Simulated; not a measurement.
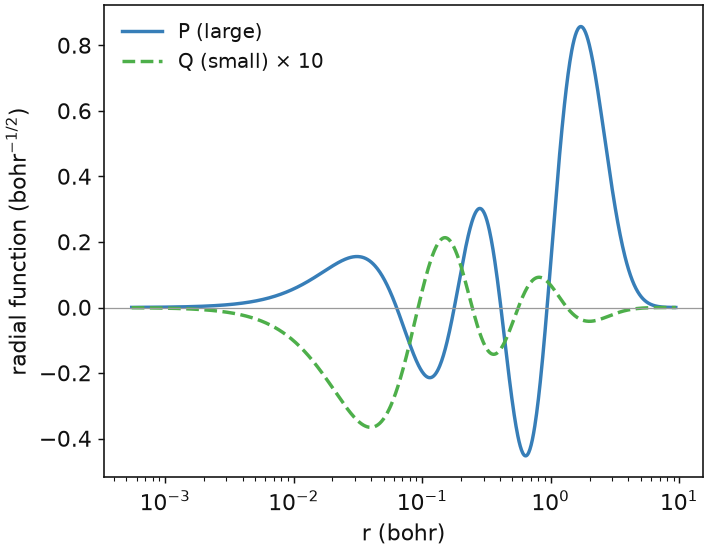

The Pa²⁺ ion in the configuration [Rn] 5f2 6d1 (5f5/2: 2, 6d3/2: 1). Theory: Dirac Kohn-Sham, PBEsol, spin-unpolarised, spherical densities, finite nucleus (computed with the in-house radial solver).

The plot shows the large and small radial components of one occupied spinor.

> Which spinor (n, l, j) is it?

It is 6p3/2. The spinor has κ = −2: the large component has l = 1 and 4 radial nodes (r = 0.0631, 0.177, 0.409 and 0.935 bohr), the small one has l = 2. The small component carries 0.017 % of the norm; ⟨r⟩ = 1.92 bohr and the eigenvalue is −32.9 eV. The nodes of P give n − l − 1 and its extent picks the shell; Q has as many nodes as P for κ < 0 and one more for κ > 0.

Run time: the run behind this took 0.3 s on one thread (processor not recorded).
